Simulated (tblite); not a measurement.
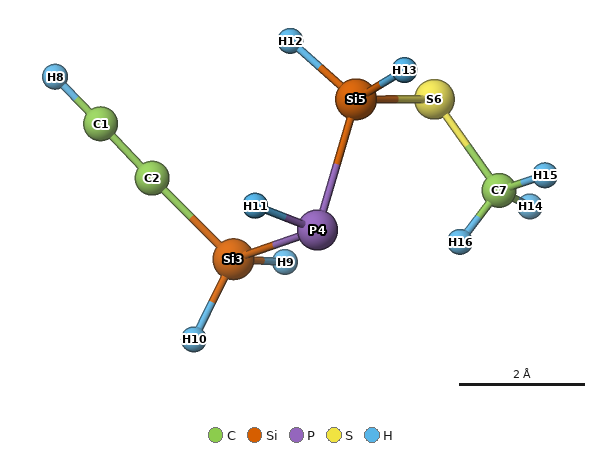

Figure 1. The input geometry (ball-and-stick view, seen at a tilt; atoms are numbered from 1 in the order of the input).

# Frequency calculation of C3H9PSSi2

System: C3H9PSSi2, SMILES C#C[SiH2]P[SiH2]SC.
Method: GFN2-xTB harmonic vibrations, gas phase (tblite 0.8.0).

It belongs to a series of runs on one base structure; here: H on Si replaced by ethynyl.

### The input
```
{"job": {"kind": "ir", "xc": "GFN2-xTB", "basis": "xTB"}, "charge": 0, "multiplicity": 1}
C     -3.307785     1.443311     0.976155
C     -2.685724     0.757974     0.207513
Si    -1.677452    -0.337550    -0.891085
P     -0.054730    -1.367518     0.281327
Si     0.936424     0.354046     1.296698
S      1.938408     1.554684    -0.172819
C      2.669586     0.261197    -1.225119
H     -3.862480     2.051563     1.632243
H     -1.037297     0.470055    -1.932086
H     -2.530012    -1.399341    -1.433908
H     -0.832846    -1.677684     1.374581
H      0.070464     1.314394     1.966484
H      1.931578    -0.210998     2.209980
H      2.978848     0.738848    -2.148498
H      3.529299    -0.170910    -0.722471
H      1.926120    -0.505644    -1.430406
```

The first line tells a small driver script what to run in tblite; the rest is the geometry in Å.

Launched with:
```bash
OMP_NUM_THREADS=1 python <driver script> task.json out
```

### Log
```
mode    cm-1     km/mol
  1      14.1      0.23
  2      34.0      1.07
  3      57.4      4.73
  4      70.8      1.49
  5      98.7      1.09
  6     116.7      2.27
  7     143.5      3.50
  8     208.6      1.65
  9     214.1      1.81
 10     274.6     16.05
 11     414.2     16.49
 12     425.3     57.26
 13     459.5     14.71
 14     474.5    106.06
 15     530.5     53.45
 16     549.7     11.36
 17     572.6     19.25
 18     619.0    130.68
 19     649.9     49.29
 20     674.5    169.32
 21     681.3     88.85
 22     685.2    126.30
 23     699.2    260.68
 24     724.3     22.67
 25     741.0    129.31
 26     754.4    276.04
 27     764.1    146.23
 28     946.7      0.27
 29     957.9      0.39
 30    1321.2      0.50
 31    1444.7      2.87
 32    1455.8      4.53
 33    2197.8     33.02
 34    2223.9    241.91
 35    2233.2    116.77
 36    2238.5    227.54
 37    2308.4    161.29
 38    2362.2    143.91
 39    3001.9     15.08
 40    3033.7      6.20
 41    3059.6      1.84
 42    3352.1      0.10
```

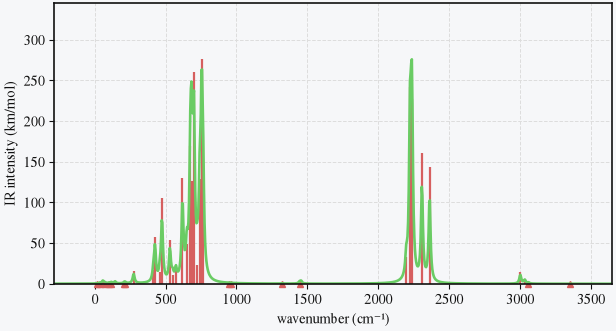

Figure 2. Harmonic infrared spectrum, unscaled: sticks (degenerate modes added up, dark ones marked on the axis) with a Lorentzian envelope of 16 cm⁻¹ full width, scaled to the tallest stick. 42 modes from 14 to 3352 cm⁻¹, none imaginary. The strongest line is at 754 cm⁻¹ (276 km/mol).

### Results in brief

```csv
quantity,value
outcome,converged
total energy,−549.1945 eV
zero-point energy,62.6000 kcal/mol
hardware,"1 CPU thread, shared host"
wall time,1.4 s
peak memory,0.18 GiB
```

Hardware: one thread of Arm Neoverse N1. The machine was shared with other jobs.
